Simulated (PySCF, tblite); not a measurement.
# C₆H₁₂OSeSi: geometry, infrared bands and NMR shifts

What infrared bands and NMR shifts should C₆H₁₂OSeSi (`[SeH][SiH2]O/C=C/C1CCC1`) show?

Computed with tblite 0.8.0 and PySCF 2.14.0, with density-fitted response routines of our own, on a single molecule in the gas phase. Atoms are numbered from 0 throughout.

## Step 1: Starting geometry

21 atoms, charge 0, multiplicity 1; geometry from: force field or distance geometry start.

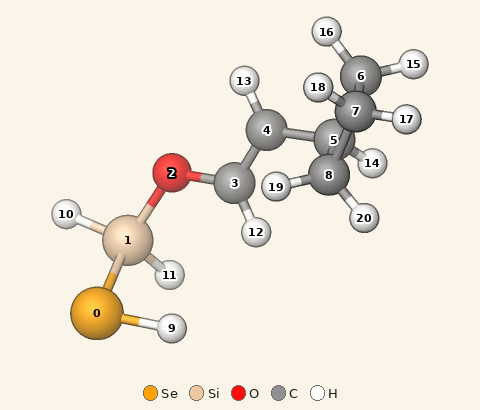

The starting geometry (selenium orange, silicon light orange, oxygen red, carbon grey, hydrogen white), atoms numbered.

## Step 2: Relaxing the molecule with GFN2-xTB

Job settings and geometry (Å):

```
{"job": {"kind": "relax", "xc": "GFN2-xTB", "basis": "xTB"}, "charge": 0, "multiplicity": 1}
Se     4.162000     1.728500    -0.397600
Si     3.896300    -0.471200     0.114400
O      2.310500    -0.754300     0.756800
C      1.168200    -0.532400    -0.037900
C     -0.041600    -0.734000     0.498700
C     -1.285300    -0.519800    -0.340400
C     -2.583400    -0.635900     0.446900
C     -2.879800     0.832200     0.177100
C     -1.578700     0.950800    -0.604600
H      3.053500     1.626100    -1.463700
H      4.891500    -0.851000     1.140200
H      4.099800    -1.296900    -1.079300
H      1.264400    -0.216900    -1.050300
H     -0.119600    -1.064200     1.516900
H     -1.294000    -1.126800    -1.262500
H     -3.316300    -1.317600    -0.029300
H     -2.454500    -0.837900     1.540100
H     -3.784400     0.959600    -0.469600
H     -2.891700     1.447700     1.103900
H     -0.868000     1.663900    -0.117700
H     -1.757800     1.167000    -1.680600
```

On the command line:

```console
$ OMP_NUM_THREADS=1 python probes_run.py task.json out
```

The driver reads the jobs from task.json and runs them one after another.

Log:

```text
step      E/eV     max force
  0    -760.68734    2.446
  1    -760.97013    1.395
  2    -761.09667    1.130
  3    -761.14447    0.690
  4    -761.16946    0.367
  5    -761.18710    0.336
  6    -761.20619    0.317
  7    -761.21515    0.253
  8    -761.22211    0.228
  9    -761.22764    0.202
 10    -761.23357    0.179
 11    -761.23927    0.154
 12    -761.24421    0.178
 13    -761.24817    0.185
 14    -761.25149    0.151
 15    -761.25384    0.095
 16    -761.25528    0.079
 17    -761.25624    0.083
 18    -761.25714    0.082
 19    -761.25818    0.087
 20    -761.25946    0.087
 21    -761.26098    0.087
 22    -761.26267    0.101
 23    -761.26437    0.091
 24    -761.26606    0.096
 25    -761.26785    0.090
 26    -761.26970    0.111
 27    -761.27150    0.102
 28    -761.27316    0.085
 29    -761.27462    0.076
 30    -761.27593    0.079
 31    -761.27713    0.075
 32    -761.27830    0.062
 33    -761.27950    0.061
 34    -761.28051    0.067
 35    -761.28128    0.064
 36    -761.28204    0.065
 37    -761.28290    0.062
 38    -761.28372    0.057
 39    -761.28449    0.064
 40    -761.28520    0.055
 41    -761.28592    0.062
 42    -761.28668    0.057
 43    -761.28738    0.054
 44    -761.28793    0.060
 45    -761.28833    0.078
 46    -761.28889    0.064
 47    -761.29000    0.047
 48    -761.29094    0.055
 49    -761.29181    0.066
 50    -761.29250    0.068
 51    -761.29333    0.044
 52    -761.29393    0.043
 53    -761.29438    0.051
 54    -761.29484    0.050
 55    -761.29531    0.052
 56    -761.29573    0.045
 57    -761.29608    0.041
 58    -761.29643    0.043
 59    -761.29680    0.051
 60    -761.29722    0.043
 61    -761.29769    0.048
 62    -761.29826    0.055
 63    -761.29886    0.046
 64    -761.29945    0.052
 65    -761.29995    0.050
 66    -761.30048    0.050
 67    -761.30094    0.052
 68    -761.30142    0.047
 69    -761.30193    0.060
 70    -761.30275    0.080
 71    -761.30374    0.090
 72    -761.30463    0.068
 73    -761.30499    0.053
 74    -761.30522    0.073
 75    -761.30550    0.043
 76    -761.30577    0.035
 77    -761.30612    0.048
 78    -761.30662    0.059
 79    -761.30736    0.061
 80    -761.30836    0.066
 81    -761.30944    0.061
 82    -761.31037    0.058
 83    -761.31115    0.051
 84    -761.31197    0.064
 85    -761.31288    0.078
 86    -761.31348    0.084
 87    -761.31458    0.093
 88    -761.31547    0.086
 89    -761.31660    0.064
 90    -761.31728    0.049
 91    -761.31824    0.051
 92    -761.31907    0.052
 93    -761.31923    0.147
 94    -761.32040    0.046
 95    -761.32088    0.038
 96    -761.32143    0.038
 97    -761.32159    0.050
 98    -761.32197    0.068
 99    -761.32221    0.060
100    -761.32252    0.037
101    -761.32275    0.030
102    -761.32293    0.024
103    -761.32303    0.025
104    -761.32313    0.027
105    -761.32325    0.032
106    -761.32339    0.045
107    -761.32355    0.039
108    -761.32382    0.032
109    -761.32407    0.042
110    -761.32453    0.049
111    -761.32496    0.038
112    -761.32530    0.033
113    -761.32549    0.038
114    -761.32563    0.031
115    -761.32581    0.038
116    -761.32574    0.068
117    -761.32606    0.033
118    -761.32613    0.028
119    -761.32641    0.024
120    -761.32651    0.026
121    -761.32667    0.025
122    -761.32678    0.023
123    -761.32696    0.027
124    -761.32720    0.034
125    -761.32754    0.048
126    -761.32797    0.056
127    -761.32862    0.067
128    -761.32954    0.087
129    -761.33007    0.109
130    -761.33169    0.085
131    -761.33279    0.073
132    -761.33431    0.069
133    -761.33561    0.087
134    -761.33786    0.132
135    -761.34022    0.146
136    -761.34247    0.172
137    -761.34373    0.159
138    -761.34563    0.101
139    -761.34719    0.109
140    -761.34871    0.114
141    -761.35077    0.099
142    -761.35309    0.094
143    -761.35522    0.105
144    -761.35665    0.086
145    -761.35784    0.092
146    -761.35887    0.084
147    -761.36006    0.065
148    -761.36067    0.052
149    -761.36095    0.036
150    -761.36120    0.033
151    -761.36137    0.027
152    -761.36154    0.031
153    -761.36170    0.024
154    -761.36179    0.026
155    -761.36190    0.026
156    -761.36200    0.029
157    -761.36209    0.028
158    -761.36217    0.022
159    -761.36229    0.023
160    -761.36239    0.021
161    -761.36251    0.028
162    -761.36261    0.026
163    -761.36271    0.021
164    -761.36280    0.019
165    -761.36288    0.021
166    -761.36296    0.021
167    -761.36305    0.024
168    -761.36316    0.022
169    -761.36327    0.020
170    -761.36338    0.021
171    -761.36350    0.024
172    -761.36364    0.029
173    -761.36387    0.037
174    -761.36418    0.046
175    -761.36454    0.052
176    -761.36492    0.047
177    -761.36533    0.047
178    -761.36573    0.051
179    -761.36606    0.057
180    -761.36631    0.032
181    -761.36651    0.028
182    -761.36666    0.025
183    -761.36687    0.031
184    -761.36702    0.028
185    -761.36715    0.019
186    -761.36721    0.018
187    -761.36725    0.012
188    -761.36728    0.010
```

Step by step: (not every step is listed)

```tsv
step	energy from step 0 (eV)	largest force (eV/Å)
0	0.0000	2.4459
1	-0.2828	1.3951
2	-0.4093	1.1301
3	-0.4571	0.6901
4	-0.4821	0.3669
5	-0.4998	0.3363
6	-0.5189	0.3166
7	-0.5278	0.2532
8	-0.5348	0.2276
25	-0.5805	0.0901
42	-0.5993	0.0567
59	-0.6095	0.0509
76	-0.6184	0.0351
93	-0.6319	0.1470
110	-0.6372	0.0488
127	-0.6413	0.0671
144	-0.6693	0.0862
161	-0.6752	0.0280
178	-0.6784	0.0511
183	-0.6795	0.0314
184	-0.6797	0.0284
185	-0.6798	0.0188
186	-0.6799	0.0176
187	-0.6799	0.0117
188	-0.6799	0.0101
```

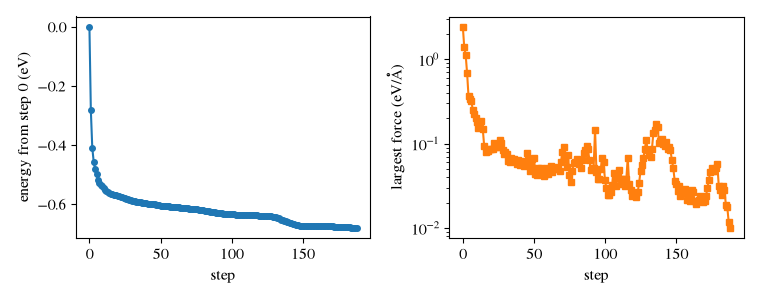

Energy and largest force along the relaxation.

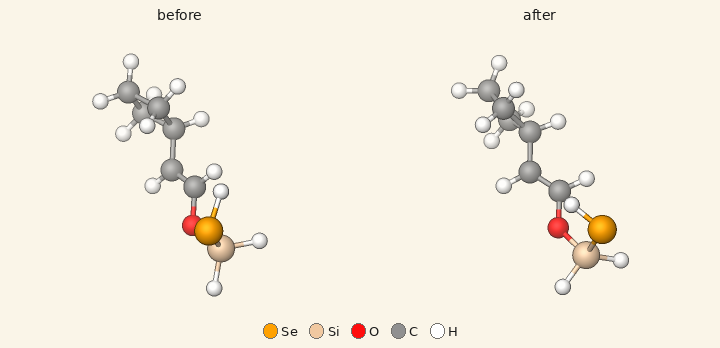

The geometry before (left) and after (right).

Distances of close pairs at the start and the end, largest changes first:

```tsv
bond	before (Å)	after (Å)	change (Å)
Si1–O2	1.734	1.616	-0.118
Se0–H9	1.541	1.435	-0.106
O2–C3	1.409	1.357	-0.052
C7–H17	1.119	1.088	-0.031
C6–H16	1.119	1.088	-0.031
C4–C5	1.516	1.485	-0.031
C8–H19	1.118	1.088	-0.030
Si1–H10	1.479	1.449	-0.030
```

The final coordinates are the input of the step that follows.

## Step 3: Infrared spectrum with GFN2-xTB

Job settings and geometry (Å):

```
{"job": {"kind": "ir", "xc": "GFN2-xTB", "basis": "xTB"}, "charge": 0, "multiplicity": 1}
Se     4.352905     0.936844    -1.397582
Si     3.955272    -0.778639     0.075785
O      2.405689    -0.728838     0.531745
C      1.251283    -0.627281    -0.175082
C      0.119653    -0.229167     0.385783
C     -1.167694    -0.101835    -0.342771
C     -2.402697    -0.747968     0.323671
C     -3.179325     0.564367     0.146772
C     -1.874120     1.270291    -0.245825
H      3.206892     1.708879    -1.009159
H      4.605476    -0.566146     1.353475
H      4.306025    -1.987755    -0.659407
H      1.315986    -0.887522    -1.225096
H      0.113752     0.025805     1.436501
H     -1.042676    -0.424514    -1.377128
H     -2.808147    -1.618565    -0.186507
H     -2.224561    -1.000921     1.366653
H     -3.902069     0.524184    -0.665228
H     -3.672934     0.945470     1.037953
H     -1.469863     1.889545     0.552141
H     -1.897767     1.850712    -1.165271
```

Log:

```text
mode    cm-1     km/mol
  1     -15.6      0.40
  2      18.8      0.31
  3      54.8      1.15
  4      58.6      0.75
  5      78.6     16.66
  6      99.3      3.94
  7     143.1      3.35
  8     214.5      2.13
  9     262.4      6.94
 10     321.4      5.95
 11     365.5     49.83
 12     424.1      4.55
 13     453.8      0.87
 14     494.4     58.69
 15     581.1     55.61
 16     600.5     59.90
 17     692.3     11.08
 18     724.3    452.42
 19     746.1     61.12
 20     755.3    112.12
 21     808.2     27.29
 22     818.4      0.39
 23     856.9    151.49
 24     926.1     14.43
 25     988.9      0.41
 26     997.4     20.60
 27    1035.0      3.85
 28    1039.6      0.15
 29    1063.6      0.23
 30    1104.3     21.65
 31    1166.8    156.85
 32    1186.4      0.08
 33    1189.8      6.30
 34    1191.5    408.14
 35    1226.8      2.75
 36    1229.9      0.05
 37    1247.2      0.10
 38    1254.4      6.17
 39    1261.1      0.14
 40    1301.5      5.31
 41    1337.5     25.25
 42    1472.4      0.06
 43    1472.9      0.06
 44    1493.8      0.07
 45    1707.4     81.44
 46    2084.3    361.48
 47    2292.8    253.50
 48    2376.4    215.62
 49    2974.1     19.98
 50    3000.3      3.74
 51    3009.1      6.01
 52    3016.9     17.65
 53    3020.2     72.33
 54    3022.4     44.30
 55    3024.3      6.40
 56    3025.8    139.09
 57    3077.5     36.36
```

The strongest bands and the atoms that carry them (share of the mass-weighted mode):

```tsv
cm⁻¹	km/mol	atoms
724	452.4	H11 53 %, H10 27 %
857	151.5	O2 31 %, Si1 24 %, C3 19 %
1167	156.8	O2 15 %, C5 14 %, C4 13 %, C3 11 %
1192	408.1	O2 34 %, H14 21 %, C3 18 %, C4 11 %
2084	361.5	H9 99 %
2293	253.5	H11 96 %
2376	215.6	H10 97 %
3026	139.1	H17 37 %, H12 17 %
```

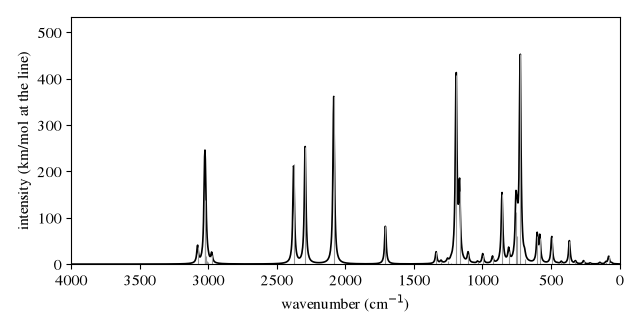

The infrared spectrum from these modes, unscaled. Lines are broadened to a width of 14 cm⁻¹ (Lorentzian).

## Step 4: NMR shieldings: PBE0/pcSseg-1

The job, as its differences from that of step 3:

```diff
@@ -1,2 +1,2 @@
-{"job": {"kind": "ir", "xc": "GFN2-xTB", "basis": "xTB"}, "charge": 0, "multiplicity": 1}
+{"job": {"kind": "nmr", "xc": "PBE0", "basis": "pcSseg-1"}, "charge": 0, "multiplicity": 1}
 Se     4.352905     0.936844    -1.397582
```

Level: GIAO PBE0/pcSseg-1 NMR shielding, non-relativistic, gas phase.

Log:

```text
coarse grid: 79672 points
cycle   1  E = -3000.9530247242  dE =  2.361e-01  |g| = 9.308e-01  |ddm| = 4.291e+00
cycle   2  E = -3000.8675005679  dE =  8.552e-02  |g| = 1.029e+00  |ddm| = 1.400e+00
cycle   3  E = -3001.0481740996  dE = -1.807e-01  |g| = 2.408e-01  |ddm| = 1.026e+00
cycle   4  E = -3001.0574565379  dE = -9.282e-03  |g| = 5.478e-02  |ddm| = 1.954e-01
cycle   5  E = -3001.0579704019  dE = -5.139e-04  |g| = 2.720e-02  |ddm| = 7.159e-02
cycle   6  E = -3001.0581407471  dE = -1.703e-04  |g| = 6.070e-03  |ddm| = 2.785e-02
cycle   7  E = -3001.0581492057  dE = -8.459e-06  |g| = 1.343e-03  |ddm| = 5.388e-03
final grid: 167920 points
cycle   8  E = -3001.0581338897  dE =  2.016e-07  |g| = 1.725e-03  |ddm| = 3.383e-03
cycle   9  E = -3001.0581329862  dE =  9.035e-07  |g| = 2.584e-03  |ddm| = 3.247e-03
cycle  10  E = -3001.0581345455  dE = -1.559e-06  |g| = 3.695e-04  |ddm| = 2.141e-03
cycle  11  E = -3001.0581345768  dE = -3.129e-08  |g| = 3.448e-05  |ddm| = 3.521e-04
cycle  12  E = -3001.0581345770  dE = -2.256e-10  |g| = 8.135e-06  |ddm| = 3.648e-05
converged SCF energy = -3001.0581345770

GIAO shielding tensors (ppm)
atom      isotropic    diamagn.    paramagn.     s11        s22        s33       span
  0 Se    2227.173    3003.434    -776.261   1966.797   2132.276   2582.446    615.649
  1 Si     362.597     879.402    -516.804    322.772    350.864    414.156     91.384
  2 O      233.642     398.830    -165.188    150.202    231.670    319.054    168.852
  3 C       44.095     255.828    -211.733    -52.086     83.216    101.154    153.240
  4 C       56.479     254.769    -198.290    -42.109     80.460    131.087    173.195
  5 C      152.297     243.259     -90.963    134.457    158.997    163.436     28.979
  6 C      157.345     250.306     -92.961    142.886    147.298    181.852     38.967
  7 C      169.934     254.833     -84.898    160.234    167.468    182.100     21.865
  8 C      157.058     248.785     -91.726    141.969    146.857    182.349     40.380
  9 H       31.289      33.637      -2.348     20.943     26.484     46.440     25.497
 10 H       26.024      27.807      -1.783     21.451     24.664     31.957     10.507
 11 H       25.817      27.315      -1.498     21.841     23.832     31.779      9.938
 12 H       25.305      34.903      -9.598     21.886     23.203     30.827      8.941
 13 H       26.085      34.012      -7.927     23.177     24.348     30.730      7.554
 14 H       29.004      33.321      -4.317     25.527     29.547     31.938      6.410
 15 H       29.433      30.559      -1.127     26.249     26.924     35.126      8.877
 16 H       29.806      31.314      -1.508     26.816     28.902     33.700      6.884
 17 H       29.755      29.688       0.068     26.821     26.928     35.518      8.697
 18 H       29.864      29.209       0.655     26.037     27.007     36.547     10.510
 19 H       29.838      31.692      -1.854     26.809     29.309     33.396      6.587
 20 H       29.457      31.112      -1.655     26.155     27.450     34.766      8.611
```

Wall time 100 s (1 thread of Arm Neoverse N1, shared host); peak memory 1.2 GiB.

Shifts follow as δ = σ(reference) − σ, with reference shieldings (ppm) from runs at the same level and on the same kind of geometry: ¹H TMS 31.72, ¹³C TMS 186.9, ²⁹Si TMS 349.2, ¹⁷O H2O 336.1, ⁷⁷Se Me2Se 1758. The references are single molecules in the gas phase, so shifts against H2O, NH3, PH3, H3PO4 or CFCl3 are not on the usual liquid scales and can be off by tens of ppm. Atoms listed in one row are averaged.

```tsv
atoms	environment	σ (ppm)	δ (ppm)
C3	alkene carbon bearing oxygen	44.1	142.8
C4	β carbon of an enol-ether or enamine type C=C	56.5	130.4
C5	allylic sp3 CH	152.3	34.6
C6, C8	sp3 CH2 in a ring	157.2	29.7
C7	sp3 CH2 in a ring	169.9	17.0
H12	hydrogen on an alkene carbon bearing oxygen	25.31	6.41
H10, H11	hydrogen on a silicon bonded to O, Se	25.92	5.80
H13	hydrogen on a β carbon of an enol-ether or enamine type C=C	26.09	5.63
H14	hydrogen on an allylic sp3 CH	29.00	2.71
H15, H20	hydrogen on an sp3 CH2 in a ring	29.44	2.27
H17	hydrogen on an sp3 CH2 in a ring	29.76	1.96
H16, H19	hydrogen on an sp3 CH2 in a ring	29.82	1.89
H18	hydrogen on an sp3 CH2 in a ring	29.86	1.85
H9	hydrogen on a selenium bonded to Si	31.29	0.43
Se0	selenium bonded to Si, H	2227	-469
Si1	silicon bonded to O, Se, 2 H	362.6	-13.4
O2	oxygen bonded to C, Si	233.6	102.4
```

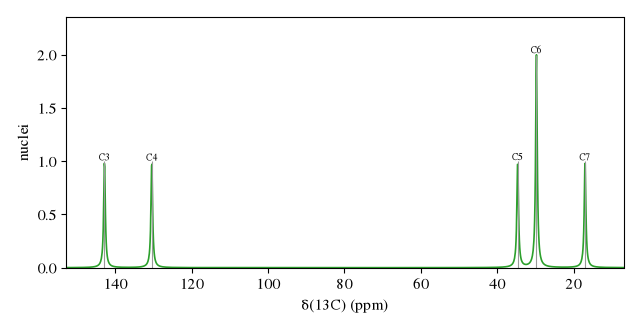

¹³C lines at the computed shifts, without couplings. Lines are broadened to a width of 0.50 ppm (Lorentzian).

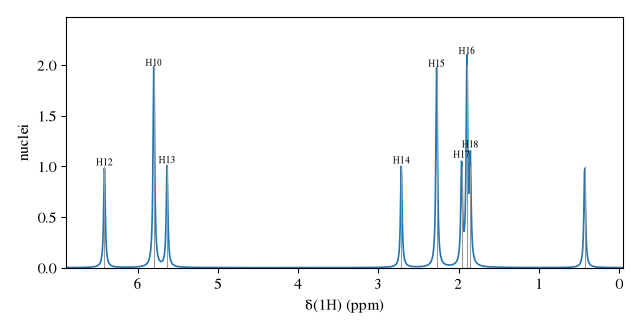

¹H lines at the computed shifts, without couplings. Lines are broadened to a width of 0.02 ppm (Lorentzian).

The run also stored atomic charges by several schemes (e):

```tsv
atoms	Mulliken	IAO	Hirshfeld	ESP fit
Se0	-0.46	-0.27	-0.12	-0.33
Si1	0.84	0.90	0.37	0.52
O2	-0.59	-0.59	-0.20	-0.32
C3	0.19	0.04	0.02	0.14
C4	-0.10	-0.19	-0.07	-0.61
C5	-0.35	-0.11	-0.02	0.42
C6, C8	-0.13	-0.27	-0.07	-0.22
C7	-0.23	-0.27	-0.07	-0.03
```

Hirshfeld charges:

Se0 -0.12; Si1 0.37; O2 -0.20; C3 0.02; C4 -0.07; C5 -0.02; C6 -0.07; C7 -0.07; C8 -0.07; H9 0.03; H10 -0.07; H11 -0.07; H12 0.04; H13 0.04; H14 0.04; H15 0.04; H16 0.04; H17 0.04; H18 0.04; H19 0.04; H20 0.04

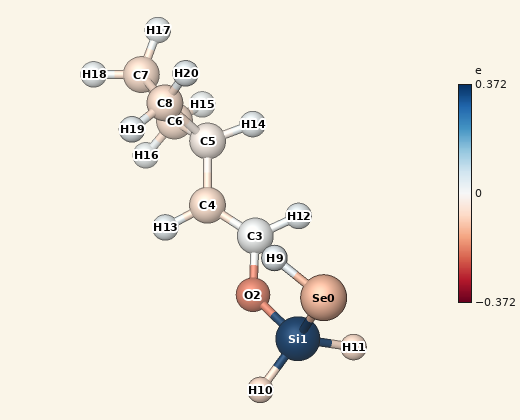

Hirshfeld charges, as colours on the atoms.

Mayer bond orders: Se0–Si1 0.94, Si1–O2 0.97, O2–C3 0.92, C3–C4 1.86, C4–C5 0.99, C5–C6 0.99, C6–C7 1.05, C7–C8 1.05, C8–C5 0.99.

Ring of atoms C5, C6, C7, C8: NICS(0) 1.2, NICS(1) 0.2, NICS(1)zz 4.6 ppm (means of both faces).

## Step 5: Summary of results

| quantity | value |
| --- | --- |
| strongest single infrared mode (GFN2-xTB) | 724 cm⁻¹, 452 km/mol |
| zero-point energy (GFN2-xTB) | 100.6 kcal/mol |
| ¹³C shifts against TMS (PBE0/pcSseg-1, means over atoms taken as alike) | 142.8, 130.4, 34.6, 29.7, 17.0 ppm |
| ¹H shifts against TMS (PBE0/pcSseg-1, means over atoms taken as alike) | 6.41, 5.80, 5.63, 2.71, 2.27, 1.96, 1.89, 1.85, 0.43 ppm |
| ⁷⁷Se shifts against Me2Se (PBE0/pcSseg-1) | -469 ppm |
| ²⁹Si shifts against TMS (PBE0/pcSseg-1) | -13.4 ppm |
| ¹⁷O shifts against H2O (PBE0/pcSseg-1) | 102.4 ppm |

In words: The optimisation took 188 steps and gained 0.680 eV; among the close pairs (by a distance rule), Si1–O2 changed most, from 1.734 to 1.616 Å. The lowest mode is slightly imaginary (16i cm⁻¹), a soft motion within the noise of the Hessian, so the minimum is not strictly shown. The strongest single mode, at 724 cm⁻¹, moves mainly H11 and H10. Unscaled tight-binding wavenumbers are off by several per cent, some by more. Its intensities can rank the bands wrongly. C3 (alkene carbon bearing oxygen) lies farthest downfield among carbon, at 142.8 ppm; an sp2 carbon further deshielded by the attached heteroatom. H12 (hydrogen on an alkene carbon bearing oxygen) lies farthest downfield among hydrogen, at 6.41 ppm; a vinylic proton, deshielded by the sp2 carbon and the C=C anisotropy. At PBE0/pcSseg-1: Shielding is most anisotropic at Se0 (span 616 ppm, paramagnetic term -776 ppm). Spin-orbit coupling is left out, which matters for shieldings and couplings at and beside the heavy atoms.
